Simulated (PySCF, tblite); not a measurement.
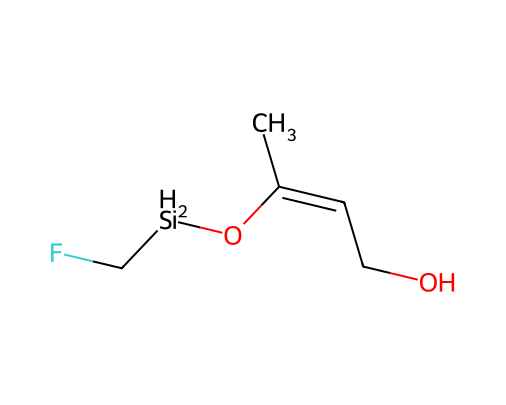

Skeletal drawing of a molecule.

Write the SMILES.

Answer. C/C(=C/CO)O[SiH2]CF

What is the molecular formula?

Answer. C5H11FO2Si.

An optimisation with GFN2-xTB gave a structure of which point group?

Answer. C1. Other conformers may differ.

More results for the same structure follow; atom numbers are the same in all pictures, views and colours differ. Computed geometry: GFN2-xTB optimisation. A GFN2-xTB frequency run at this geometry shows a minimum.

### Charges

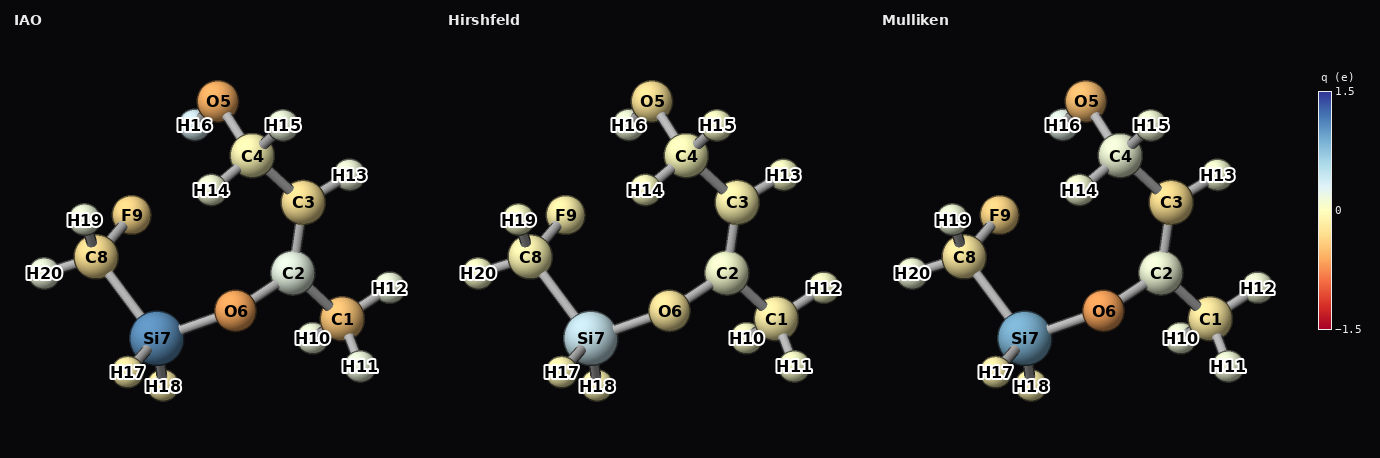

Atomic charges of one calculation by 3 schemes, on one colour scale. A GFN2-xTB frequency run at this geometry shows a minimum. Computed with PBE0/pcSseg-1 (PySCF 2.14.0).

Which scheme gives the most polar picture (largest mean size of the charges)?

Answer. The IAO charges are the largest in size here, and the Hirshfeld charges the smallest.

On which atom do the schemes disagree most?

Answer. On Si7 (from 0.41 to 1.01 e).

List the charges (e), one line for each set of equivalent atoms.

```json
{"atom": "C1", "IAO": "−0.44", "Hirshfeld": "−0.12", "Mulliken": "−0.18"}
{"atom": "C2", "IAO": "0.21", "Hirshfeld": "0.08", "Mulliken": "0.13"}
{"atom": "C3", "IAO": "−0.24", "Hirshfeld": "−0.09", "Mulliken": "−0.27"}
{"atom": "C4", "IAO": "−0.05", "Hirshfeld": "−0.01", "Mulliken": "0.13"}
{"atom": "O5", "IAO": "−0.56", "Hirshfeld": "−0.24", "Mulliken": "−0.47"}
{"atom": "O6", "IAO": "−0.60", "Hirshfeld": "−0.19", "Mulliken": "−0.63"}
{"atom": "Si7", "IAO": "1.01", "Hirshfeld": "0.41", "Mulliken": "0.84"}
{"atom": "C8", "IAO": "−0.27", "Hirshfeld": "−0.07", "Mulliken": "−0.18"}
{"atom": "F9", "IAO": "−0.32", "Hirshfeld": "−0.11", "Mulliken": "−0.35"}
{"atom": "H10", "IAO": "0.15", "Hirshfeld": "0.05", "Mulliken": "0.13"}
{"atom": "H11", "IAO": "0.16", "Hirshfeld": "0.05", "Mulliken": "0.13"}
{"atom": "H12", "IAO": "0.16", "Hirshfeld": "0.05", "Mulliken": "0.12"}
{"atom": "H13", "IAO": "0.15", "Hirshfeld": "0.04", "Mulliken": "0.10"}
{"atom": "H14", "IAO": "0.12", "Hirshfeld": "0.02", "Mulliken": "0.10"}
{"atom": "H15", "IAO": "0.15", "Hirshfeld": "0.04", "Mulliken": "0.12"}
{"atom": "H16", "IAO": "0.35", "Hirshfeld": "0.13", "Mulliken": "0.23"}
{"atom": "H17", "IAO": "−0.13", "Hirshfeld": "−0.07", "Mulliken": "−0.11"}
{"atom": "H18", "IAO": "−0.15", "Hirshfeld": "−0.08", "Mulliken": "−0.11"}
{"atom": "H19", "IAO": "0.15", "Hirshfeld": "0.05", "Mulliken": "0.14"}
{"atom": "H20", "IAO": "0.15", "Hirshfeld": "0.05", "Mulliken": "0.13"}
```

### Electronic properties

A GFN2-xTB frequency run at this geometry shows a minimum. Level of theory: PBE0/pcSseg-1, gas phase (PySCF 2.14.0).

Predict the main results.

- dipole moment: 3.08 D
- HOMO energy (Kohn–Sham orbital): −6.81 eV
- LUMO energy (Kohn–Sham orbital): 0.08 eV
- HOMO–LUMO gap: 6.89 eV

### NMR shielding

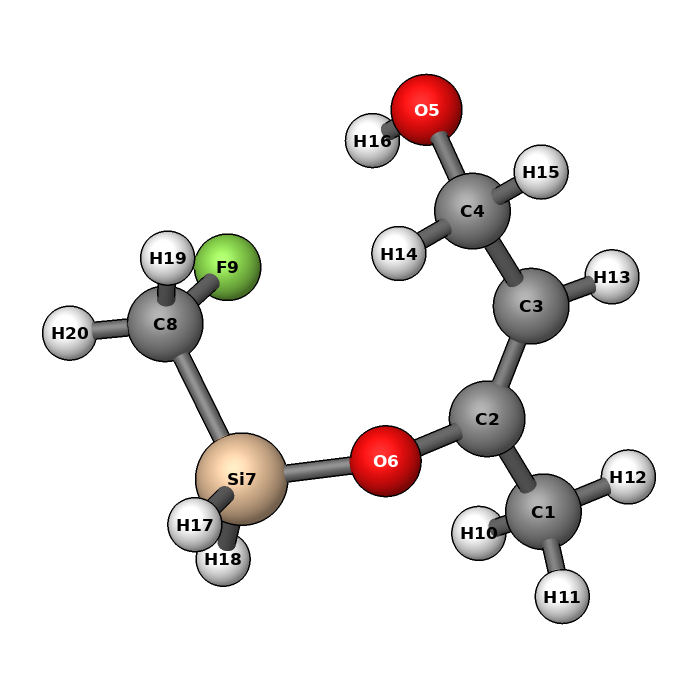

A GFN2-xTB frequency run at this geometry shows a minimum. Level of theory: GIAO PBE0/pcSseg-1 NMR shielding, non-relativistic, gas phase (PySCF 2.14.0). Principal shieldings σ11 ≤ σ22 ≤ σ33, span Ω = σ33 − σ11, skew κ = 3(σiso − σ22)/Ω.

Give the shielding tensors of the Si atoms.

```csv
atom,σ11,σ22,σ33,σiso,Ω,κ
Si7,352.4,368.1,432.7,384.4,80.3,0.61
```

Shieldings and span in ppm.

Mulliken values depend strongly on the basis set and can even reverse the polarity of a bond. The geometry is semi-empirical. Around Si such bond lengths and angles can be off by a tenth of an ångström or more and by several degrees, and values that hang on the shape move with them.

Wall times with 20 atoms in the input: PBE0/pcSseg-1 NMR shielding in PySCF, 36 s, on one thread of Arm Neoverse V2. The hosts were shared, so the times are rough.
